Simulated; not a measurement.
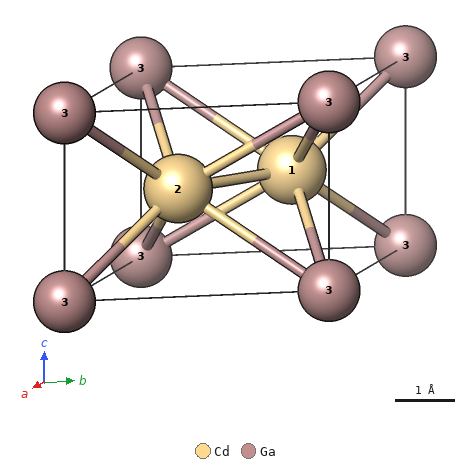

The structure (ball-and-stick view of the cell of the calculation, seen slightly off an axis; atoms are numbered from 1 in the order of the input).

# Single-point calculation of Cd₂Ga

System: Cd₂Ga (3 atoms in the cell).
Method: DFT PBE, scalar-relativistic, plane waves, PAW, no spin polarisation.

The structure was made by swapping elements on the sites of another compound; it need not be a known phase. It belongs to a series of runs on one base structure; here: TbCd2 type (P6/mmm, No. 191). Figures and captions count atoms from 1; the log counts them from 0 in places.

**The input**
```yaml
crystal:
  lattice:
    - [4.6295188863, 0.0, 0.0]
    - [-2.3147594432, 4.0092809629, 0.0]
    - [0.0, 0.0, 3.2562378495]
  atoms:
    - { symbol: Cd, position: [0.3333333333, 0.6666666667, 0.5] }
    - { symbol: Cd, position: [0.6666666667, 0.3333333333, 0.5] }
    - { symbol: Ga, position: [0.0, 0.0, 0.0] }
basis:
  ecutwfc: 420
kpoints:
  mp_grid: { grid: [6, 6, 6] }
hamiltonian:
  xc: pbe
scf:
  occupations: { method: gaussian, width: 0.1 }
  lower_state_search: "off"
output:
  forces: true
  stress: true
  eigenvalues: true
```

Run on 1 thread of Arm Neoverse V2, 112 GiB of memory available, shared host.

Launched with:
```bash
dft run input.yaml --threads 1 --pin off --max-ram 2560MiB --backend cpu --events-out ev --progress --plain --runs-dir out
```

**Log**
```
Engine: dft, aarch64-unknown-linux-gnu
Pseudopotentials: kind: paw
Pseudopotential: Cd, paw, valence charge 20, recommended cutoff 420 eV (normal), Cd.paw
Pseudopotential: Ga, paw, valence charge 13, recommended cutoff 420 eV (normal), Ga.paw
Functional definition: PBE
  parameter kappa = 0.804
  parameter beta = 0.06672455060314922
  exchange = pbe_x(kappa = kappa, mu = beta*pi^2/3)
  correlation = pbe_c(beta = beta)
Crystal: 3 atoms, lattice volume = 60.439 Å³
Basis set: ecut = 420 eV, 1193 PW (Γ), exchange–correlation on 64×64×48 points (8 copies of the dense FFT grid, shifted against one another)
Bands: 32, of which v1, the nominal top of the filled ones, is band 27 counted from 1 (26 counted from 0)
Symmetry: 24 space group operations
Space group: P6/mmm (ITA 191), of the structure as read, at distance tolerance 3.9e-5 Å
k-points: 28 of 216
Non-local potential: Cd, projectors of the file, l = 0: 3, l = 1: 2, l = 2: 2, l = 3: 1
Non-local potential: Ga, projectors of the file, l = 0: 2, l = 1: 2, l = 2: 3, l = 3: 1
PAW form: soft (Blöchl's): semilocal exchange-correlation on the pseudo side does not see the compensation charge
PAW one-centre angular grid: Cd, 590 points (default); XC on 64 Gauss nodes
PAW one-centre angular grid: Ga, 590 points (default); XC on 64 Gauss nodes
Initial density: superposition of atomic densities (neutral atoms: chi_scale 0, normalization atom), corrected by the library's trained network
Initial wavefunctions: pseudopotential atomic-orbital guess
Functional: x = pbe(κ = 0.804, μ = 0.2195149727645171), c = pbe(β = 0.06672455060314922)
SCF iter   1: F=—  HF=-20291.361639 eV  |F-HF|=—  |Δ(HF+E_count)|=         —  Δρ=1.90e-3  dr2=1.97e-3  ethr=1.77e-3  ⟨swp⟩=5.8  Hψ=3273  notcnv=0
preconditioner: auto → Kerker (q_TF=auto, 2.669 Å⁻¹)  [metal: Δε(μ)=0.080 eV  Ē_g=14.063 eV  σ=0.100 eV  W_gap=0.41  n_scr=20 (ndim 8)  ℏωp=29.1 eV  f_vac=0.000  D(μ)=1.20/eV (n_scr^D=6)]
SCF iter   2: F=—  HF=-20291.362395 eV  |F-HF|=—  |Δ(HF+E_count)|=   7.56e-4  Δρ=1.23e-3  dr2=1.01e-3  ethr=3.72e-6  ⟨swp⟩=2.0  Hψ=1432  notcnv=0
SCF iter   3: F=—  HF=-20291.362300 eV  |F-HF|=—  |Δ(HF+E_count)|=   9.51e-5  Δρ=2.12e-4  dr2=5.39e-5  ethr=1.90e-6  ⟨swp⟩=2.0  Hψ=1000  notcnv=0
SCF iter   4: F=—  HF=-20291.362321 eV  |F-HF|=—  |Δ(HF+E_count)|=   2.09e-5  Δρ=1.66e-4  dr2=1.24e-5  ethr=1.02e-7  ⟨swp⟩=2.0  Hψ=1380  notcnv=0
SCF iter   5: F=—  HF=-20291.362315 eV  |F-HF|=—  |Δ(HF+E_count)|=   5.94e-6  Δρ=3.66e-5  dr2=7.38e-7  ethr=2.34e-8  ⟨swp⟩=2.0  Hψ=1375  notcnv=0
SCF iter   6: F=—  HF=-20291.362314 eV  |F-HF|=—  |Δ(HF+E_count)|=   1.97e-7  Δρ=1.51e-5  dr2=1.42e-7  ethr=1.39e-9  ⟨swp⟩=2.0  Hψ=1374  notcnv=0
SCF iter   7: F=-20291.362315 eV  HF=-20291.362315 eV  |F-HF|=8.43e-9  |Δ(HF+E_count)|=   6.21e-8  Δρ=5.14e-6  dr2=1.85e-8  ethr=1.89e-10  ⟨swp⟩=7.0  Hψ=3109  notcnv=0
SCF 1 converged in 7 iterations: F = -20291.362315 eV  dr2 = 1.85e-8
  greatest PAW one-centre occupation: 1.000 electrons in one spin orbital (limit 2), on the Cd atom at site 1 (counted from 0), in its partial waves of l = 0
SCF converged after 7 iterations
Free energy (F): -20291.362315 eV
Harris-Foulkes:  -20291.362315 eV  (|F-HF|=8.43e-9)
Internal energy: -20291.356212 eV  (E = F + TS)
E sigma→0 (E₀):  -20291.359263 eV
Entropy (-TS):   -0.006102 eV (-2.034 meV/atom)
Fermi energy:    13.484546 eV
--- Per-component energies (eV) ---
  E_band       = -819.295849
  E_kinetic    = 1127.513229
  E_local      = -7794.222425  (includes V_loc(G=0)·N_el)
  E_nonlocal   = 484.866097
  E_hartree    = 3673.289705
  E_xc         = -425.703035
  E_vxc        = -505.196010  (∫ρ·V_xc dr)
  E_paw        = -10147.643528  (= ΣΔE_a)
  E_vpaw       = -1478.824530  (= ΣTr[D̂ρ^β])
  E_aug_tail   = -0.000043  (compensation charges beyond the density's cutoff)
  E_ewald      = -7209.456212
  E_smearing   = -0.006102  (= −TS)
  E_closure    = -0.000000  (closes the sum)
  Σ components = -20291.362315   (vs F -20291.362315, Δ=0.00e0)
--- Forces (eV/Å), atoms counted from 1 ---
  atom   1  Cd    -0.00000000    -0.00000000     0.00000000
  atom   2  Cd     0.00000000     0.00000000     0.00000000
  atom   3  Ga    -0.00000000    -0.00000000     0.00000000
  max |Σ_I F_I| component: 1.85e-17 eV/Å
--- Stress (GPa, compression-positive) ---
       12.911876       0.000000       0.000000
        0.000000      12.911876       0.000000
        0.000000       0.000000       3.072990
  P = ⅓ Tr σ = 9.6322 GPa (96.322 kbar)
--- Band table (eV; the first three rows and the last of 28) ---
  k-point 0: bands = ["-89.5397", "-89.5236", "-50.6399", "-50.6399", "-50.5719", "-50.5549", "-50.5475", "-50.5475", "-1.2361", "-1.1858", "-1.1858", "-1.1574", "-1.1574", "3.4712", "4.0630", "4.1905", "4.1905", "4.4325", "4.4325", "4.4428", "4.4428", "4.6262", "5.0555", "5.0555", "12.7706", "14.3102", "14.3102", "14.8823", "14.8823", "16.1460", "17.6163", "21.8642"]
  k-point 1: bands = ["-89.5396", "-89.5235", "-50.6397", "-50.6397", "-50.5747", "-50.5575", "-50.5474", "-50.5474", "-1.2070", "-1.1860", "-1.1860", "-1.1721", "-1.1721", "3.5970", "4.1899", "4.1899", "4.3488", "4.3488", "4.4701", "4.4764", "4.4764", "4.8068", "4.9955", "4.9955", "12.7938", "14.6743", "14.6743", "15.2021", "15.3664", "15.3664", "16.4061", "23.0190"]
  k-point 2: bands = ["-89.5394", "-89.5233", "-50.6392", "-50.6392", "-50.5801", "-50.5626", "-50.5470", "-50.5470", "-1.2010", "-1.2010", "-1.1864", "-1.1864", "-1.1495", "3.7993", "4.1308", "4.1308", "4.2488", "4.2488", "4.5544", "4.5544", "4.8671", "4.8671", "5.1862", "5.7569", "10.7976", "14.7758", "15.6664", "15.6664", "16.6165", "16.6165", "17.2460", "19.4748"]
  k-point 27: bands = ["-89.5312", "-89.5312", "-50.6477", "-50.5930", "-50.5930", "-50.5740", "-50.5740", "-50.5382", "-1.2150", "-1.2150", "-1.1749", "-1.1749", "-1.1168", "3.4988", "3.6614", "4.0600", "4.0600", "4.3126", "4.3126", "4.9970", "5.1979", "5.1979", "5.5601", "9.9851", "10.8248", "11.6958", "11.6958", "12.3530", "12.3530", "20.1955", "20.1955", "20.5770"]
```

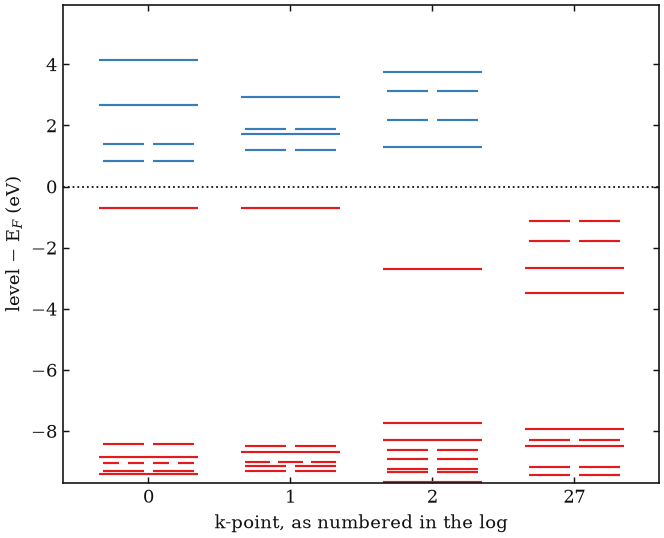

Kohn–Sham levels near the Fermi level (dotted) at the few k-points that the log prints; levels within 0.02 eV of each other stand side by side. The system is metallic on the full mesh.

**Key numbers**

| quantity | value |
| --- | --- |
| outcome | converged |
| space group (tolerance 0.01 Å) | P6/mmm (191) |
| electrons treated | 53 |
| free energy | −20291.3623 eV |
| Fermi energy | 13.485 eV |
| gap on the k-point mesh | none (metallic) |
| pressure | 9.63 GPa |
| largest force (length of the vector) | under 0.001 eV/Å |
| wall time | 3 s |
| peak memory | 0.33 GiB |
